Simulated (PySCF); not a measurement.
# C18H40P+: electronic excitations

What do calculations give for the electronic excitations of C18H40P+ (`CCCCCC[P+](CCCC)(CCCC)CCCC`)?

Programs: PySCF 2.14.0, with routines of our own; each step states its level. All values are computed. Atoms count from 0.

### Step 1. The starting structure

59 atoms, charge 1, multiplicity 1; geometry from: GFN2-xTB.

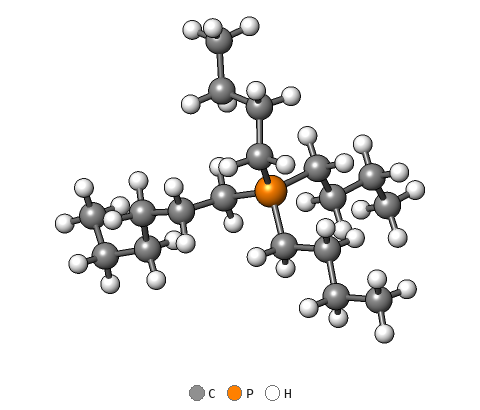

The starting geometry (carbon grey, phosphorus orange, hydrogen white).

### Step 2. Electronic excitations: TDA CAM-B3LYP/6-31G*

What the job is given:

```
{"job": {"kind": "uv", "basis": "6-31G*", "grid": 1, "kgrid": 0, "vcut": 1.5, "nstates": 5, "ntriplets": 2, "tda": true, "delta": ["ip_vertical"], "pop": false, "xc": "CAM-B3LYP"}, "charge": 1, "multiplicity": 1}
C      5.042568    -3.228804     0.615938
C      4.961053    -2.333772    -0.614880
C      3.641883    -1.565822    -0.707922
C      3.471892    -0.555406     0.425913
C      2.281359     0.384575     0.222817
C      0.954479    -0.377477     0.248987
P     -0.509449     0.706084     0.121758
C     -0.491067     1.404475    -1.565604
C     -1.757948     2.169859    -1.953319
C     -1.663160     2.695713    -3.387551
C     -2.914317     3.472181    -3.781004
C     -0.504599     2.113475     1.290263
C     -0.880176     1.798537     2.738883
C      0.127125     0.902537     3.455948
C     -0.181014     0.806685     4.945846
C     -2.017159    -0.284563     0.384067
C     -2.193805    -1.403442    -0.645599
C     -3.479918    -2.190127    -0.384452
C     -3.662697    -3.317265    -1.393951
H      4.191474    -3.905792     0.655066
H      5.949096    -3.826368     0.582941
H      5.062788    -2.641174     1.530020
H      5.791096    -1.624990    -0.606535
H      5.062871    -2.951819    -1.508865
H      2.821692    -2.287025    -0.695106
H      3.611950    -1.034075    -1.662580
H      3.354766    -1.079001     1.375737
H      4.376799     0.051608     0.489693
H      2.292075     1.131834     1.018877
H      2.394487     0.901668    -0.732811
H      0.901768    -1.063496    -0.600726
H      0.877703    -0.969764     1.163931
H     -0.326695     0.570995    -2.255731
H      0.378964     2.064931    -1.632560
H     -2.630996     1.518684    -1.874894
H     -1.908463     3.017868    -1.281857
H     -1.527869     1.856913    -4.073615
H     -0.790956     3.346520    -3.478227
H     -3.057821     4.329644    -3.127675
H     -2.824871     3.833577    -4.801327
H     -3.797292     2.840171    -3.720216
H      0.486915     2.572824     1.245477
H     -1.220934     2.833135     0.881596
H     -0.942719     2.748772     3.274184
H     -1.870602     1.340265     2.778648
H      1.133910     1.305684     3.324529
H      0.102339    -0.100687     3.022153
H     -0.134360     1.789749     5.407373
H      0.540508     0.163387     5.441912
H     -1.175185     0.397060     5.108657
H     -2.868906     0.402344     0.356073
H     -1.963110    -0.708093     1.391263
H     -2.234432    -0.985184    -1.653717
H     -1.346035    -2.090599    -0.598423
H     -3.448274    -2.609883     0.623172
H     -4.335910    -1.514244    -0.439203
H     -4.580601    -3.859278    -1.186014
H     -3.721580    -2.925390    -2.406646
H     -2.833870    -4.019354    -1.343273
```

With the program's defaults for keys left out, this is: TDA CAM-B3LYP/6-31G*, vertical, gas phase, core orbitals frozen in the response, virtual orbitals cut by energy.

Started as:

```bash
$ OMP_NUM_THREADS=2 python large_run.py task.json out
```

One launch serves the whole session: the jobs run in the order shown.

Standard output:

```text
start: PBE on a coarse grid of 43127 points
cycle   1  E = -1049.7998705182  dE =  1.222e+00  |g| = 1.158e+00  |ddm| = 6.441e+00
cycle   2  E = -1049.3157178468  dE =  4.842e-01  |g| = 1.763e+00  |ddm| = 3.294e+00
cycle   3  E = -1050.1708211147  dE = -8.551e-01  |g| = 1.445e-01  |ddm| = 2.123e+00
cycle   4  E = -1050.1755583494  dE = -4.737e-03  |g| = 5.875e-02  |ddm| = 2.397e-01
cycle   5  E = -1050.1764701297  dE = -9.118e-04  |g| = 1.141e-02  |ddm| = 8.095e-02
cycle   6  E = -1050.1764979445  dE = -2.781e-05  |g| = 3.930e-03  |ddm| = 1.657e-02
final grid: 179012 points
cycle   7  E = -1050.7113635407  dE = -1.243e-02  |g| = 3.810e-02  |ddm| = 3.356e-01
cycle   8  E = -1050.7117807278  dE = -4.172e-04  |g| = 2.173e-02  |ddm| = 8.482e-02
cycle   9  E = -1050.7119094121  dE = -1.287e-04  |g| = 5.267e-03  |ddm| = 2.907e-02
cycle  10  E = -1050.7119205974  dE = -1.119e-05  |g| = 1.074e-03  |ddm| = 8.710e-03
cycle  11  E = -1050.7119208374  dE = -2.400e-07  |g| = 1.367e-04  |ddm| = 1.206e-03
cycle  12  E = -1050.7119199097  dE =  9.277e-07  |g| = 5.656e-05  |ddm| = 3.048e-04
converged SCF energy = -1050.7119199097
Vertical ionisation energy (delta-SCF) = 13.3857 eV   <S^2> = 0.754

Static polarisability (au): isotropic 205.564, principal 193.568 200.960 222.163

Singlet excitations
state   eV       nm        f      main configurations
  1   9.3188    133.0   0.01694   H->L 0.29, H-3->L 0.25, H-1->L 0.11
  2   9.3556    132.5   0.01538   H-4->L 0.28, H->L 0.12, H-3->L+1 0.10
  3   9.4273    131.5   0.01963   H-3->L 0.15, H->L+1 0.15, H-3->L+1 0.15
  4   9.5513    129.8   0.00343   H-8->L+1 0.13, H-3->L+1 0.11, H->L+1 0.11
  5   9.6357    128.7   0.01278   H-3->L+2 0.16, H->L 0.15, H-8->L 0.09

Triplet excitations (Tamm-Dancoff, eV): 8.7992 8.9150
```

Run time: 2.5 min. Hardware: 2 threads of Arm Neoverse V1, shared host; peak memory 1.6 GiB.

The orbitals next to the gap, with their largest atomic shares:

```tsv
orbital	eV	atoms
HOMO−4	-13.53	C17 11 %, C16 11 %, C18 10 %
HOMO−3	-13.49	C10 10 %, C9 10 %, C8 10 %
HOMO−2	-13.00	C1 23 %, C0 19 %, C2 14 %
HOMO−1	-12.87	C1 22 %, C2 21 %, C0 18 %
HOMO	-12.67	C1 22 %, H23 15 %, C2 15 %
LUMO	-1.10	P6 41 %, C7 12 %, C11 9 %
LUMO+1	-0.96	P6 32 %, C15 19 %, H51 4 %
LUMO+2	-0.62	P6 38 %, C5 13 %, C11 11 %
LUMO+3	-0.52	C7 11 %, P6 10 %, C11 7 %
```

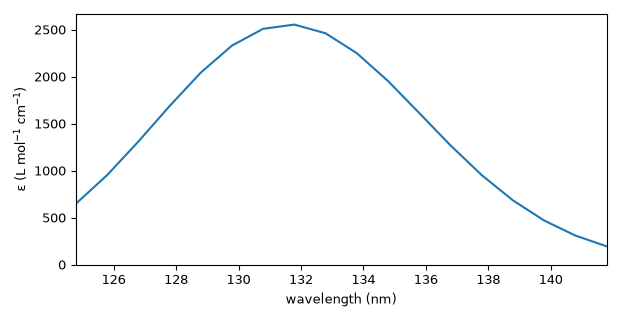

Absorption spectrum: each of the 5 states is a Gaussian band of 0.4 eV half-width at 1/e. Beyond the last state computed it falls off for lack of states.

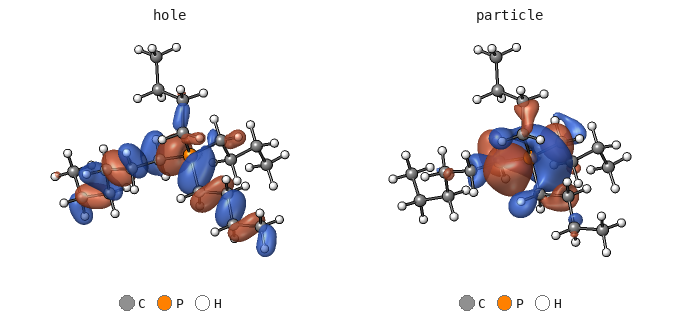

Leading natural transition orbitals of singlet state 3: the electron leaves the hole (left) for the particle orbital (right).

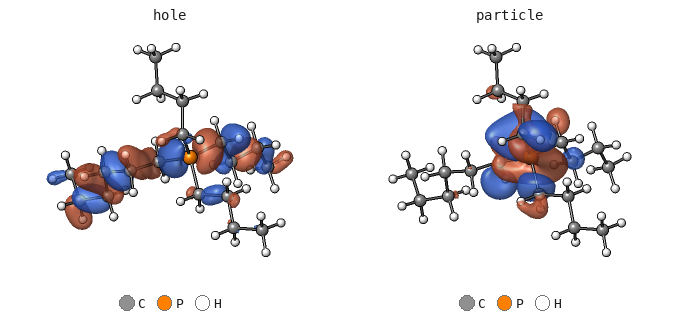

Leading natural transition orbitals of singlet state 1: the electron leaves the hole (left) for the particle orbital (right).

Further results of this job:

```tsv
property	computed
polarisability (Å³)	30.46
HOMO–LUMO gap (eV)	11.57
−ε(HOMO) (eV)	12.67
```

Orbitals, density, ELF and potential are computed afterwards from the orbital file.

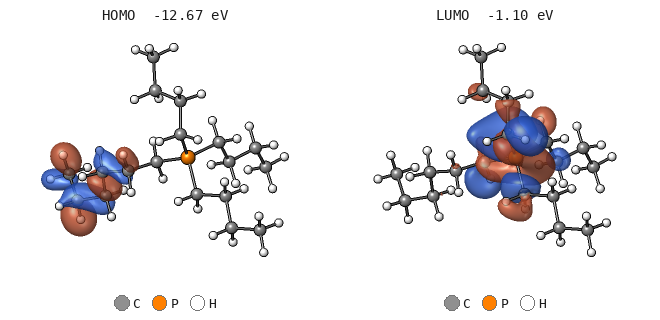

Frontier orbitals at CAM-B3LYP/6-31G*; each surface holds 70 % of the orbital's density, blue and red mark the sign.

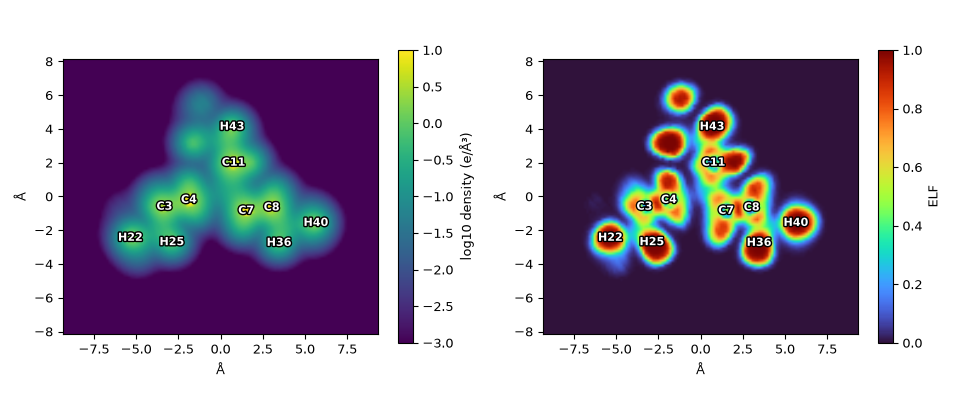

Density (left) and ELF (right) in a plane through or near 10 of the atoms.

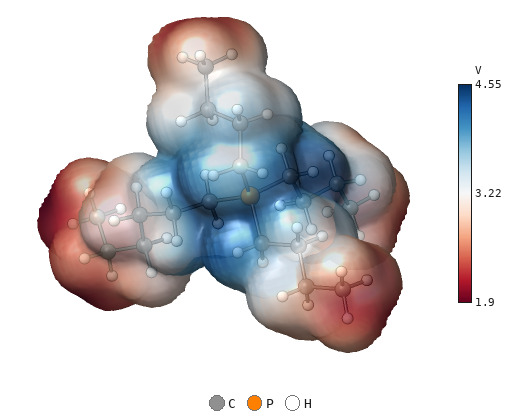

Electrostatic potential on the surface of density 0.002 e/bohr³; red is low, blue high. It runs from 1.90 V near H20 to 4.55 V near H33.

### Step 3. Electronic excitations: TDDFT PBE/6-31G*

The job, as its differences from that of step 2:

```diff
@@ -1,2 +1,2 @@
-{"job": {"kind": "uv", "basis": "6-31G*", "grid": 1, "kgrid": 0, "vcut": 1.5, "nstates": 5, "ntriplets": 2, "tda": true, "delta": ["ip_vertical"], "pop": false, "xc": "CAM-B3LYP"}, "charge": 1, "multiplicity": 1}
+{"job": {"kind": "uv", "basis": "6-31G*", "grid": 1, "kgrid": 0, "vcut": null, "nstates": 5, "ntriplets": 2, "tda": false, "delta": ["ip_vertical"], "pop": false, "xc": "PBE"}, "charge": 1, "multiplicity": 1}
 C      5.042568    -3.228804     0.615938
```

Method: TDDFT PBE/6-31G*, vertical, gas phase, core orbitals frozen in the response.

Standard output:

```text
start: PBE on a coarse grid of 43127 points
cycle   1  E = -1049.8000616045  dE =  1.222e+00  |g| = 1.158e+00  |ddm| = 6.441e+00
cycle   2  E = -1049.3159527450  dE =  4.841e-01  |g| = 1.763e+00  |ddm| = 3.293e+00
cycle   3  E = -1050.1710097360  dE = -8.551e-01  |g| = 1.444e-01  |ddm| = 2.123e+00
cycle   4  E = -1050.1757455225  dE = -4.736e-03  |g| = 5.874e-02  |ddm| = 2.396e-01
cycle   5  E = -1050.1766533949  dE = -9.079e-04  |g| = 1.141e-02  |ddm| = 8.091e-02
cycle   6  E = -1050.1766852839  dE = -3.189e-05  |g| = 3.924e-03  |ddm| = 1.656e-02
final grid: 179012 points
cycle   7  E = -1049.9525600723  dE = -9.432e-05  |g| = 3.131e-02  |ddm| = 8.583e-02
cycle   8  E = -1049.9522276164  dE =  3.325e-04  |g| = 4.712e-02  |ddm| = 7.950e-02
cycle   9  E = -1049.9528216080  dE = -5.940e-04  |g| = 2.423e-03  |ddm| = 4.907e-02
cycle  10  E = -1049.9528228488  dE = -1.241e-06  |g| = 6.999e-04  |ddm| = 3.649e-03
cycle  11  E = -1049.9528218425  dE =  1.006e-06  |g| = 8.034e-05  |ddm| = 8.879e-04
converged SCF energy = -1049.9528218425

Static polarisability (au): isotropic 216.231, principal 201.825 210.561 236.308

Singlet excitations
state   eV       nm        f      main configurations
  1   6.5915    188.1   0.00062   H->L 1.00
  2   6.7683    183.2   0.00052   H->L+1 1.00
  3   6.7839    182.8   0.00634   H-1->L 1.00
  4   6.8817    180.2   0.00461   H-2->L 1.00
  5   6.9603    178.1   0.00767   H-1->L+1 0.99

Triplet excitations (Tamm-Dancoff, eV): 6.5752 6.7541
```

Run time: 42 s. Hardware: 2 threads of Arm Neoverse V1, shared host; peak memory 1.3 GiB.

Warnings kept with the result: ip_vertical: open-shell SCF did not converge.

### Step 4. Results

| quantity | value |
| --- | --- |
| lowest singlet (CAM-B3LYP/6-31G*) | 9.32 eV (133 nm), f = 0.017 |
| brightest of those computed | state 3, 9.43 eV, f = 0.020 |
| lowest triplet | 8.80 eV |

In words: The first singlet state (HOMO→LUMO 0.29, HOMO−3→LUMO 0.25) lies at 9.32 eV and is weak; the strongest absorption computed is state 3 at 9.43 eV. The lowest triplet lies 0.52 eV below the lowest singlet. By nearest atom (CAM-B3LYP/6-31G*), the HOMO sits on H23 22 %, C1 14 % and the LUMO on P6 29 %, C7 8 %.
